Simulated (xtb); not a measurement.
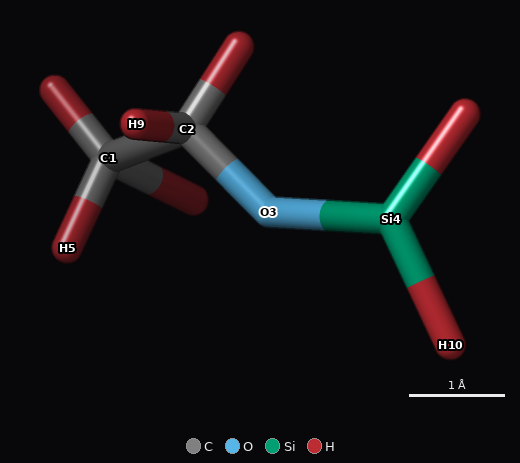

Fig. 1: The structure as given in the input (stick view, seen at a tilt; atoms are numbered from 1 in the order of the input).

C2H7OSi: geometry relaxation (part 1 of 4)

System: C2H7OSi, multiplicity 2, SMILES CCO[SiH2].
Method: GFN1-xTB (xtb 6.7.1 later snapshot).

The atoms were displaced at random from an optimised geometry.

What the program printed:
```
* xtb version 6.7.1
   ID    Z sym.   atoms
    1    6 C      1, 2
    2    8 O      3
    3   14 Si     4
    4    1 H      5-11

           -------------------------------------------------
          |                Calculation Setup                |
           -------------------------------------------------

          program call               : xtb --chrg 0 -u 1 --opt sloppy --gfn 1 -- struc.xyz
          coordinate file            : struc.xyz
          omp threads                :                     1

           -------------------------------------------------
          |                 G F N 1 - x T B                 |
           -------------------------------------------------

      * Hamiltonian:
        H0-scaling (s, p, d)           1.850000    2.250000    2.000000
        zeta-weighting                 0.000000
      * Dispersion:
        s8                             2.400000
        a1                             0.630000
        a2                             5.000000
        s9                             0.000000
      * Repulsion:
        kExp                           1.500000
        rExp                           1.000000
      * Coulomb:
        alpha                          2.000000
        third order                    atomic
        anisotropic                    false
      * Halogen bond correction:
        rad-scale                      1.300000
        damping                        0.440000

          ...................................................
          :                      SETUP                      :
          :.................................................:
          :  # basis functions                  36          :
          :  # atomic orbitals                  35          :
          :  # shells                           23          :
          :  # electrons                        25          :
          :  # halogen bonds                     0          :
          :  max. iterations                   250          :
          :  Hamiltonian                  GFN1-xTB          :
          :  restarted?                      false          :
          :  GBSA solvation                  false          :
          :  PC potential                    false          :
          :  electronic temp.          300.0000000     K    :
          :  accuracy                    1.0000000          :
          :  -> integral cutoff          0.2500000E+02      :
          :  -> integral neglect         0.1000000E-07      :
          :  -> SCF convergence          0.1000000E-05 Eh   :
          :  -> wf. convergence          0.2000000E-04 e    :
          :  Broyden damping             0.4000000          :
          :  net charge                          0          :
          :  unpaired electrons                  1          :
          ...................................................

 iter      E             dE          RMSdq      gap      omega  full diag
   1    -14.6281032 -0.146281E+02  0.696E+00    3.02       0.0  T
   2    -14.6532901 -0.251869E-01  0.421E+00    2.92       1.0  T
   3    -14.6534010 -0.110951E-03  0.598E-01    2.85       1.0  T
   4    -14.6546388 -0.123782E-02  0.900E-02    2.89       1.0  T
   5    -14.6547266 -0.877247E-04  0.182E-02    2.89       1.7  T
   6    -14.6547280 -0.139947E-05  0.546E-03    2.89       5.5  T
   7    -14.6547282 -0.179475E-06  0.173E-03    2.89      17.5  T
   8    -14.6547282 -0.202798E-07  0.292E-04    2.89     103.1  T
   9    -14.6547282 -0.367642E-09  0.738E-05    2.89     408.5  T
  10    -14.6547282 -0.321094E-10  0.153E-05    2.89    1975.3  T

   *** convergence criteria satisfied after 10 iterations ***

         #    Occupation            Energy/Eh            Energy/eV
      -------------------------------------------------------------
         1        2.0000           -0.7919045             -21.5488
       ...           ...                  ...                  ...
         7        2.0000           -0.5503294             -14.9752
         8        2.0000           -0.5166038             -14.0575
         9        2.0000           -0.4877339             -13.2719
        10        2.0000           -0.4694685             -12.7749
        11        2.0000           -0.4496567             -12.2358
        12        2.0000           -0.4386709             -11.9368
        13        1.0000           -0.2977513              -8.1022 (HOMO)
        14                         -0.1916688              -5.2156 (LUMO)
        15                         -0.1615488              -4.3960
        16                         -0.1371595              -3.7323
        17                         -0.1305299              -3.5519
        18                         -0.1050120              -2.8575
       ...                                ...                  ...
        35                          1.6875168              45.9197
      -------------------------------------------------------------
                  HL-Gap            0.1060825 Eh            2.8867 eV
             Fermi-level           -0.3064606 Eh           -8.3392 eV

 SCC (total)                   0 d,  0 h,  0 min,  0.006 sec
 SCC setup                      ...        0 min,  0.000 sec (  1.187%)
 Dispersion                     ...        0 min,  0.000 sec (  0.454%)
 classical contributions        ...        0 min,  0.000 sec (  0.105%)
 integral evaluation            ...        0 min,  0.001 sec ( 22.508%)
 iterations                     ...        0 min,  0.002 sec ( 33.687%)
 molecular gradient             ...        0 min,  0.002 sec ( 40.057%)
 printout                       ...        0 min,  0.000 sec (  1.859%)

         :::::::::::::::::::::::::::::::::::::::::::::::::::::
         ::                     SUMMARY                     ::
         :::::::::::::::::::::::::::::::::::::::::::::::::::::
         :: total energy             -14.445286544222 Eh    ::
         :: gradient norm              0.391684217938 Eh/a0 ::
         :: HOMO-LUMO gap              2.886651101504 eV    ::
         ::.................................................::
         :: SCC energy               -14.654728173223 Eh    ::
         :: -> electrostatic           0.031511307995 Eh    ::
         :: repulsion energy           0.212631328427 Eh    ::
         :: dispersion energy         -0.003189699427 Eh    ::
         :: halogen bond corr.         0.000000000000 Eh    ::
         :: add. restraining           0.000000000000 Eh    ::
         :: total charge               0.000000000000 e     ::
         :::::::::::::::::::::::::::::::::::::::::::::::::::::

      -----------------------------------------------------------
     |                   =====================                   |
     |                        A N C O P T                        |
     |                   =====================                   |
     |               Approximate Normal Coordinate               |
     |                Rational Function Optimizer                |
      -----------------------------------------------------------

          ...................................................
          :                      SETUP                      :
          :.................................................:
          :   optimization level            sloppy          :
          :   max. optcycles                   200          :
          :   ANC micro-cycles                  20          :
          :   degrees of freedom                27          :
          :.................................................:
          :   RF solver                   davidson          :
          :   write xtbopt.log                true          :
          :   linear?                        false          :
          :   energy convergence         0.1000000E-03 Eh   :
          :   grad. convergence          0.6000000E-02 Eh/α :
          :   maximum RF displ.          1.0000000          :
          :   Hlow (freq-cutoff)         0.1000000E-01      :
          :   Hmax (freq-cutoff)         5.0000000          :
          :   S6 in model hess.         20.0000000          :
          ...................................................

generating ANC from exact Hessian ...
Using Lindh-Hessian (1995)
 Shifting diagonal of input Hessian by    6.9182744940123921E-003
 Lowest  eigenvalues of input Hessian
    0.000000    0.000000    0.000000    0.000000    0.000000    0.000000
    0.010000    0.014463    0.017407    0.023500    0.029363    0.040979
    0.046828    0.057239    0.065633    0.093773    0.098475    0.124840
 Highest eigenvalues
    0.953131    1.122345    1.489868    1.522773    1.660872    2.188328

........................................................................
.............................. CYCLE    1 ..............................
........................................................................

 iter      E             dE          RMSdq      gap      omega  full diag
   1    -14.6547282 -0.146547E+02  0.199E-06    2.89       0.0  T
   2    -14.6547282 -0.373035E-13  0.567E-07    2.89   53139.4  T
   3    -14.6547282 -0.355271E-14  0.250E-07    2.89  100000.0  T
     SCC iter.                  ...        0 min,  0.001 sec
     gradient                   ...        0 min,  0.002 sec
 * total energy  :   -14.4452865 Eh     change       -0.1309175E-11 Eh
   gradient norm :     0.3916842 Eh/α   predicted     0.0000000E+00 (-100.00%)
   displ. norm   :     0.4419788 α      lambda       -0.1344758E+00
   maximum displ.:     0.2799397 α      in ANC's #20, #13, #14, ...

........................................................................
.............................. CYCLE    2 ..............................
........................................................................

 iter      E             dE          RMSdq      gap      omega  full diag
   1    -14.6771217 -0.146771E+02  0.262E-01    3.32       0.0  T
   2    -14.6773182 -0.196499E-03  0.135E-01    3.32       1.0  T
   3    -14.6773403 -0.220635E-04  0.420E-02    3.32       1.0  T
   4    -14.6773413 -0.987910E-06  0.140E-02    3.32       2.2  T
   5    -14.6773415 -0.257678E-06  0.329E-03    3.32       9.2  T
   6    -14.6773415 -0.139889E-07  0.365E-04    3.32      82.6  T
   7    -14.6773415 -0.334371E-09  0.603E-05    3.32     500.2  T
   8    -14.6773415 -0.185807E-10  0.188E-05    3.32    1605.2  T
     SCC iter.                  ...        0 min,  0.001 sec
     gradient                   ...        0 min,  0.002 sec
 * total energy  :   -14.5346207 Eh     change       -0.8933419E-01 Eh
   gradient norm :     0.1319552 Eh/α   predicted    -0.8037248E-01 ( -10.03%)
   displ. norm   :     0.3969837 α      lambda       -0.3323442E-01
   maximum displ.:     0.1538140 α      in ANC's #14, #2, #20, ...

........................................................................
.............................. CYCLE    3 ..............................
........................................................................

 iter      E             dE          RMSdq      gap      omega  full diag
   1    -14.6902480 -0.146902E+02  0.198E-01    3.65       0.0  T
   2    -14.6903719 -0.123878E-03  0.982E-02    3.65       1.0  T
   3    -14.6903829 -0.110326E-04  0.300E-02    3.65       1.0  T
   4    -14.6903843 -0.137324E-05  0.107E-02    3.65       2.8  T
   5    -14.6903843 -0.480480E-07  0.204E-03    3.65      14.8  T
   6    -14.6903844 -0.236229E-08  0.231E-04    3.65     130.6  T
   7    -14.6903844 -0.150381E-09  0.285E-05    3.65    1057.6  T
   8    -14.6903844 -0.326317E-11  0.472E-06    3.65    6386.4  T
     SCC iter.                  ...        0 min,  0.001 sec
     gradient                   ...        0 min,  0.002 sec
 * total energy  :   -14.5499771 Eh     change       -0.1535639E-01 Eh
   gradient norm :     0.0635840 Eh/α   predicted    -0.1923601E-01 (  25.26%)
   displ. norm   :     0.3292912 α      lambda       -0.9742079E-02
   maximum displ.:     0.1746091 α      in ANC's #3, #6, #5, ...

........................................................................
.............................. CYCLE    4 ..............................
........................................................................

 iter      E             dE          RMSdq      gap      omega  full diag
   1    -14.6773632 -0.146774E+02  0.130E-01    3.77       0.0  T
   2    -14.6774148 -0.515717E-04  0.596E-02    3.77       1.0  T
   3    -14.6774179 -0.319220E-05  0.180E-02    3.77       1.7  T
   4    -14.6774185 -0.546710E-06  0.614E-03    3.77       4.9  T
   5    -14.6774185 -0.271315E-07  0.106E-03    3.77      28.5  T
   6    -14.6774185 -0.173385E-08  0.736E-05    3.77     409.6  T
   7    -14.6774185 -0.179483E-10  0.250E-05    3.77    1207.8  T
     SCC iter.                  ...        0 min,  0.001 sec
     gradient                   ...        0 min,  0.002 sec
 * total energy  :   -14.5534517 Eh     change       -0.3474602E-02 Eh
   gradient norm :     0.0308724 Eh/α   predicted    -0.5399218E-02 (  55.39%)
   displ. norm   :     0.2689175 α      lambda       -0.3856500E-02
   maximum displ.:     0.1331978 α      in ANC's #4, #3, #8, ...

........................................................................
.............................. CYCLE    5 ..............................
........................................................................

 iter      E             dE          RMSdq      gap      omega  full diag
   1    -14.6831069 -0.146831E+02  0.758E-02    3.69       0.0  T
   2    -14.6831218 -0.148639E-04  0.347E-02    3.69       1.0  T
   3    -14.6831222 -0.473642E-06  0.137E-02    3.69       2.2  T
   4    -14.6831225 -0.221981E-06  0.214E-03    3.69      14.1  T
   5    -14.6831225 -0.246316E-08  0.419E-04    3.69      71.9  T
   6    -14.6831225 -0.249322E-09  0.599E-05    3.69     503.6  T
   7    -14.6831225 -0.140723E-10  0.187E-05    3.69    1610.9  T
     SCC iter.                  ...        0 min,  0.001 sec
     gradient                   ...        0 min,  0.002 sec
 * total energy  :   -14.5558299 Eh     change       -0.2378227E-02 Eh
   gradient norm :     0.0220155 Eh/α   predicted    -0.2067700E-02 ( -13.06%)
   displ. norm   :     0.3664326 α      lambda       -0.2829749E-02
   maximum displ.:     0.2379401 α      in ANC's #3, #2, #6, ...

........................................................................
.............................. CYCLE    6 ..............................
........................................................................

 iter      E             dE          RMSdq      gap      omega  full diag
   1    -14.6874970 -0.146875E+02  0.427E-02    3.64       0.0  T
   2    -14.6875066 -0.968677E-05  0.193E-02    3.64       1.6  T
   3    -14.6875071 -0.403048E-06  0.946E-03    3.64       3.2  T
   4    -14.6875071 -0.579729E-07  0.152E-03    3.64      19.9  T
   5    -14.6875071 -0.510310E-08  0.285E-04    3.64     105.7  T
   6    -14.6875071 -0.182711E-09  0.578E-05    3.64     521.3  T
   7    -14.6875071 -0.516920E-11  0.185E-05    3.64    1626.0  T
     SCC iter.                  ...        0 min,  0.001 sec
     gradient                   ...        0 min,  0.002 sec
 * total energy  :   -14.5578777 Eh     change       -0.2047758E-02 Eh
   gradient norm :     0.0212799 Eh/α   predicted    -0.1604848E-02 ( -21.63%)
   displ. norm   :     0.5418634 α      lambda       -0.3615376E-02
   maximum displ.:     0.3201341 α      in ANC's #3, #2, #4, ...
```

Time and hardware: the xtb run behind this (11 atoms in its input) needed 0.098 s on one thread of Arm Neoverse V2. Command: `xtb --chrg 0 -u 1 --opt sloppy --gfn 1 -- struc.xyz > out.txt 2> xtb.err`. The host was shared with other jobs, which can slow a run.
